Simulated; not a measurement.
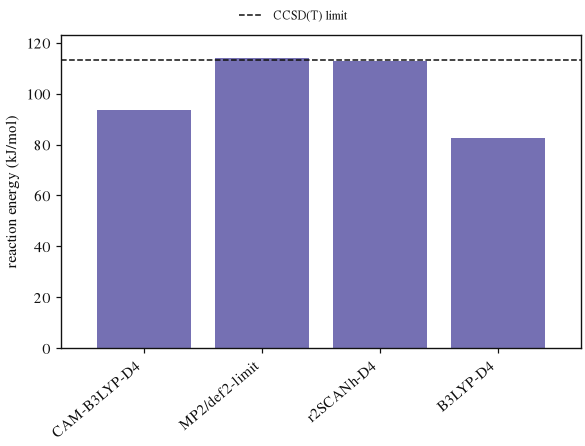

Electronic reaction energy of CH₃BrF₂Sn ([CH3][Sn]([F])([F])[Br]) → SnF₂ ([F][Sn][F]) [singlet] + CH₃Br (CBr) (SMILES in brackets) at several levels (functionals in def2-TZVPP unless a basis is named), isolated molecules at PBE0-D4 triple-zeta geometries, minima by their frequencies, no zero-point or thermal terms. The line is frozen-core CCSD(T) at the basis limit (MP2 extrapolated from triple and quadruple zeta, plus CCSD(T) less MP2 in a smaller set). Core potentials past Kr. The limit lies 4.9 kJ/mol from CCSD(T)/def2-TZVPP, so the line itself is uncertain by a part of that.

Question: What range do the values span, the line included?

Answer: From 82.4 kJ/mol (B3LYP-D4) to 113.9 kJ/mol (MP2/def2-limit).

Question: Which level comes closest to the line (CCSD(T) limit), and which misses most?

Answer: Closest r2SCANh-D4 (112.9 kJ/mol), against 113.3 kJ/mol; farthest B3LYP-D4 (82.4 kJ/mol).

Caveats: no scalar relativity up to krypton; outer-core shells are correlated without core-valence functions, which makes the correlated values less sure; spin-orbit coupling is left out, and with Sn it can shift these values.
